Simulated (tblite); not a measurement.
# CH4OSe (SMILES OC[SeH]) at 3 levels

Wanted: a comparison of 3 runs (IPEA1-xTB, GFN2-xTB, GFN1-xTB) of CH4OSe. 

The calculation is run with tblite 0.8.0.

17 further runs of the same task are left out: 17 set aside as unsound or not needed.

**1. The molecule**

CH4OSe has 7 atoms, charge 0, and is taken as a singlet. As SMILES, `OC[SeH]`. The O1–C2 distance was set to 1.806 Å, away from the relaxed value.

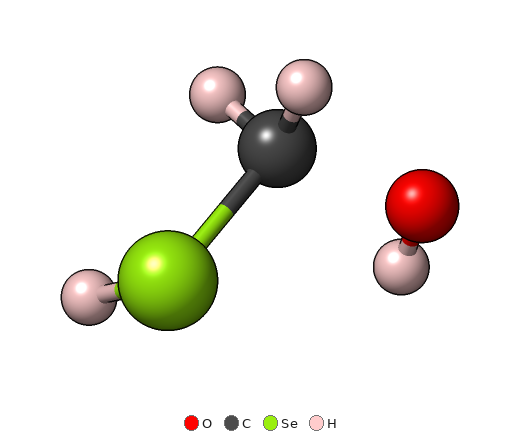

The structure, seen from a chosen angle (oxygen red, carbon dark grey, selenium green, hydrogen pink).

**2. Energy and forces at IPEA1-xTB (run 1)**

File xtb_job.py:

```python
import json
import numpy as np
from ase import Atoms
from ase.units import Bohr
from tblite.ase import TBLite
from ase.units import kcal, mol as mol_
from ase.units import Debye

molecule = Atoms(["O", "C", "Se", "H", "H", "H", "H"], positions=Bohr * np.array([
    [-2.933717, 0.279392, -1.730640],
    [-0.232625, 0.948831, 0.243775],
    [2.951374, -0.652333, -0.842818],
    [-3.182027, -1.518682, -1.800937],
    [-0.509848, 0.417441, 2.220239],
    [0.115084, 2.973484, 0.133793],
    [2.661112, -2.885801, 0.779323],
]))
start = molecule.get_positions()

molecule.calc = TBLite(
    method="IPEA1-xTB",
    multiplicity=1,
    accuracy=0.1,
    spin_polarization=1.0,
)
print(f"Potential energy: {molecule.get_potential_energy() / (kcal / mol_):.6f} kcal/mol")
print(f"Dipole: {np.linalg.norm(molecule.get_dipole_moment()) / Debye:.4f} D")
print("Charges:", np.round(molecule.get_charges(), 4))
print("Forces (eV/angstrom):")
for a, F in zip(molecule, molecule.get_forces()):
    print(f"{a.symbol:<2} {F[0]:11.6f} {F[1]:11.6f} {F[2]:11.6f}")
json.dump(dict(energy=molecule.get_potential_energy(), forces=molecule.get_forces().tolist(), dipole=molecule.get_dipole_moment().tolist(), charges=molecule.get_charges().tolist(),
               symbols=molecule.get_chemical_symbols(), start=start.tolist(), final=molecule.positions.tolist()), open("results.json", "w"))
```

The run is started by

```
$ python xtb_job.py
```

Output:

```text
------------------------------------------------------------
  cycle        total energy    energy error   density error
------------------------------------------------------------
      1     -12.57801971331  -1.2663809E+01   2.7345127E-01
      2     -12.71791887205  -1.3989916E-01   1.8042728E-01
      3     -12.75035315949  -3.2434287E-02   1.0787930E-01
      4     -12.79799361945  -4.7640460E-02   4.0975379E-02
      5     -12.80171928593  -3.7256665E-03   8.3196682E-03
      6     -12.80200614181  -2.8685588E-04   1.1032114E-03
      7     -12.80201429650  -8.1546934E-06   3.7104436E-04
      8     -12.80201496806  -6.7155402E-07   5.3337326E-05
      9     -12.80201497215  -4.0982542E-09   9.2676651E-06
     10     -12.80201497221  -6.0129679E-11   8.7727227E-07
------------------------------------------------------------

 total:                                   0.005 sec
Potential energy: -8033.385680 kcal/mol
Dipole: 3.0937 D
Charges: [-0.3855  0.0325 -0.0571  0.1969  0.0636  0.0628  0.0868]
Forces (eV/angstrom):
O     6.120499    1.994085    4.398509
C    -3.762055   -1.319586   -3.304779
Se   -1.355949   -0.755324    0.704403
H     0.432754   -0.180443    0.360544
H    -0.801108   -0.160489   -0.864331
H    -0.768145   -0.532833   -0.504401
H     0.134003    0.954589   -0.789944
```

It took 0.29 s on 1 thread of Intel Xeon at 2.70GHz, shared host.

**3. Energy and gradient at GFN2-xTB (run 2)**

File calc.py:

```python
# GFN2-xTB energy and gradient
import json
import numpy as np
from tblite.interface import Calculator
from tblite.interface import symbols_to_numbers

geometry = """
O     -1.552456     0.147848    -0.915815
C     -0.123100     0.502100     0.129000
Se     1.561800    -0.345200    -0.446000
H     -1.683856    -0.803652    -0.953015
H     -0.269800     0.220900     1.174900
H      0.060900     1.573500     0.070800
H      1.408200    -1.527100     0.412400
"""
lines = [l.split() for l in geometry.strip().splitlines()]
symbols = [l[0] for l in lines]
numbers = np.array(symbols_to_numbers(symbols))
positions = np.array([l[1:4] for l in lines], float) / 0.52917721

calc = Calculator("GFN2-xTB", numbers, positions, charge=0, uhf=0)
calc.set("accuracy", 0.1)
wfn = calc.singlepoint()

print(f"total energy: {wfn.get('energy') * 627.5095:.8f} kcal/mol")
eps = np.atleast_2d(wfn.get("orbital-energies")) * 27.211386
occ = np.atleast_2d(wfn.get("orbital-occupations"))
filled = occ.sum(axis=0) if eps.shape[0] == 1 else occ[0]
homo = np.nonzero(filled > 0.5)[0].max()
print("  MO   occupation   energy/eV")
for i in range(max(0, homo - 4), min(eps.shape[1], homo + 5)):
    print(f"{i + 1:4d} {filled[i]:10.4f} {eps[0, i]:12.4f}")
mu = wfn.get("dipole") * 2.541746
print(f"dipole: {np.linalg.norm(mu):.4f} D, components " + " ".join(f"{c:.4f}" for c in mu))
q = wfn.get("charges")
g = wfn.get("gradient")
print("atom     charge      dE/dx        dE/dy        dE/dz   (Eh/bohr)")
for i, s in enumerate(symbols):
    print(f"{s:<2}{i + 1:<3} {q[i]:9.4f} {g[i, 0]:12.7f} {g[i, 1]:12.7f} {g[i, 2]:12.7f}")
print(f"gradient norm {np.linalg.norm(g):.6f} Eh/bohr")
out = {k: np.asarray(wfn.get(k)).tolist() for k in ("energy", "gradient", "charges", "dipole", "orbital-energies", "orbital-occupations")}
out.update(symbols=symbols, positions=(positions * 0.529177210903).tolist())
json.dump(out, open("results.json", "w"))
```

The run is started by

```
$ python calc.py
```

Output:

```text
------------------------------------------------------------
  cycle        total energy    energy error   density error
------------------------------------------------------------
      1     -11.22794265298  -1.1287617E+01   2.2803215E-01
      2     -11.31997045932  -9.2027806E-02   1.3365481E-01
      3     -11.33247110826  -1.2500649E-02   7.1595946E-02
      4     -11.33774158870  -5.2704804E-03   3.1837229E-02
      5     -11.33769745703   4.4131671E-05   9.2650925E-03
      6     -11.33781851757  -1.2106054E-04   5.3774694E-03
      7     -11.33792181753  -1.0329996E-04   1.1610213E-03
      8     -11.33792326371  -1.4461809E-06   3.2814567E-04
      9     -11.33792327081  -7.1028499E-09   1.7593759E-04
     10     -11.33792328586  -1.5051059E-08   3.0633364E-05
     11     -11.33792328684  -9.7303854E-10   7.7662894E-06
     12     -11.33792328688  -4.7434057E-11   2.4447533E-06
     13     -11.33792328689  -2.4016344E-12   1.3568528E-06
------------------------------------------------------------

 total:                                   0.003 sec
total energy: -7114.65457279 kcal/mol
  MO   occupation   energy/eV
   6     2.0000     -13.7065
   7     2.0000     -13.0718
   8     2.0000     -12.8362
   9     2.0000     -11.7589
  10     2.0000     -10.7467
  11     0.0000      -7.2329
  12     0.0000      -6.1621
  13     0.0000      -4.4292
  14     0.0000      -0.9880
dipole: 2.6158 D, components 0.5331 -1.3374 2.1839
atom     charge      dE/dx        dE/dy        dE/dz   (Eh/bohr)
O 1     -0.4800   -0.0713853   -0.0210723   -0.0528769
C 2      0.0554    0.0360828    0.0191390    0.0380783
Se3     -0.1628    0.0179237   -0.0003417   -0.0030831
H 4      0.2729   -0.0060337   -0.0015164   -0.0045316
H 5      0.0861    0.0125818    0.0034699    0.0100052
H 6      0.0954    0.0113289    0.0031939    0.0087770
H 7      0.1331   -0.0004981   -0.0028725    0.0036312
gradient norm 0.111139 Eh/bohr
```

Wall time 0.17 s (1 thread of Intel Xeon at 2.70GHz, shared host).

**4. Energy and forces at GFN1-xTB (run 3)**

File geom.xyz:

```xyz
7

O     -1.552456     0.147848    -0.915815
C     -0.123100     0.502100     0.129000
Se     1.561800    -0.345200    -0.446000
H     -1.683856    -0.803652    -0.953015
H     -0.269800     0.220900     1.174900
H      0.060900     1.573500     0.070800
H      1.408200    -1.527100     0.412400
```

File calc.py:

```python
"""GFN1-xTB energy and gradient"""
import json
import numpy as np
from tblite.interface import Calculator
from tblite.interface import symbols_to_numbers

symbols = list(map(str, np.loadtxt("geom.xyz", skiprows=2, usecols=0, dtype=str, ndmin=1)))
numbers = np.array(symbols_to_numbers(symbols))
positions = np.loadtxt("geom.xyz", skiprows=2, usecols=(1, 2, 3), ndmin=2) / 0.52917721

calc = Calculator("GFN1-xTB", numbers, positions, charge=0, uhf=0)
calc.set("verbosity", 0)
calc.set("accuracy", 0.1)
calc.add("spin-polarization", 1.0)
wfn = calc.singlepoint()

print(f"Total energy: {wfn.get('energy') * 27.211386:.8f} eV")
eps = np.atleast_2d(wfn.get("orbital-energies")) * 27.211386
occ = np.atleast_2d(wfn.get("orbital-occupations"))
filled = occ.sum(axis=0) if eps.shape[0] == 1 else occ[0]
homo = np.nonzero(filled > 0.5)[0].max()
print(f"HOMO {eps[0, homo]:.4f} eV")
if homo + 1 < eps.shape[1]:
    print(f"LUMO {eps[0, homo + 1]:.4f} eV, gap {eps[0, homo + 1] - eps[0, homo]:.4f} eV")
mu = wfn.get("dipole") * 2.541746
print(f"Dipole moment: {np.linalg.norm(mu):.4f} D, components " + " ".join(f"{c:.4f}" for c in mu))
q = wfn.get("charges")
g = wfn.get("gradient")
print("atom     charge      dE/dx        dE/dy        dE/dz   (Eh/bohr)")
for i, s in enumerate(symbols):
    print(f"{s:<2}{i + 1:<3} {q[i]:9.4f} {g[i, 0]:12.7f} {g[i, 1]:12.7f} {g[i, 2]:12.7f}")
print(f"gradient norm {np.linalg.norm(g):.6f} Eh/bohr")
out = {k: np.asarray(wfn.get(k)).tolist() for k in ("energy", "gradient", "charges", "dipole", "orbital-energies", "orbital-occupations")}
out.update(symbols=symbols, positions=(positions * 0.529177210903).tolist())
json.dump(out, open("results.json", "w"))
```

The run is started by

```
$ python calc.py
```

Output:

```text
Total energy: -333.19695442 eV
HOMO -11.1769 eV
LUMO -7.0783 eV, gap 4.0986 eV
Dipole moment: 3.7129 D, components 2.4890 -1.9643 1.9319
atom     charge      dE/dx        dE/dy        dE/dz   (Eh/bohr)
O 1     -0.6127   -0.0762621   -0.0253289   -0.0580561
C 2      0.1412    0.0305343    0.0238921    0.0428972
Se3      0.0257    0.0232232   -0.0009505   -0.0058262
H 4      0.3171   -0.0048759    0.0020108   -0.0035421
H 5      0.0312    0.0153051    0.0015331    0.0111609
H 6      0.0458    0.0125007    0.0043122    0.0079890
H 7      0.0517   -0.0004254   -0.0054688    0.0053774
gradient norm 0.120186 Eh/bohr
```

It took 0.23 s on 1 thread of Intel Xeon at 2.70GHz, shared host.

**5. The series**

```
run      level  spin polarization  energy (Eh)  dipole moment (D)  largest force (eV/Å)  wall time
  1  IPEA1-xTB                  1   -12.802015               3.09                 7.796     0.29 s
  2   GFN2-xTB                  –   -11.337923               2.62                 4.695     0.17 s
  3   GFN1-xTB                  1   -12.244762               3.71                 5.098     0.23 s
```

**6. What came out**

| quantity | value |
| --- | --- |
| run 3: total energy | -12.24476 Eh |
| run 3: dipole moment | 3.71 D |
| run 3: HOMO energy | -11.18 eV |
| run 3: LUMO energy | -7.08 eV |
| run 3: HOMO–LUMO gap | 4.10 eV |
| run 3: largest force on an atom | 5.098 eV/Å |

What this shows: The dipole moment (its size) runs from 2.62 D (GFN2-xTB) to 3.71 D (GFN1-xTB). Force-field and semi-empirical energies have zeros of their own, so their totals don't compare. All runs together took 0.69 s, the longest 0.29 s.
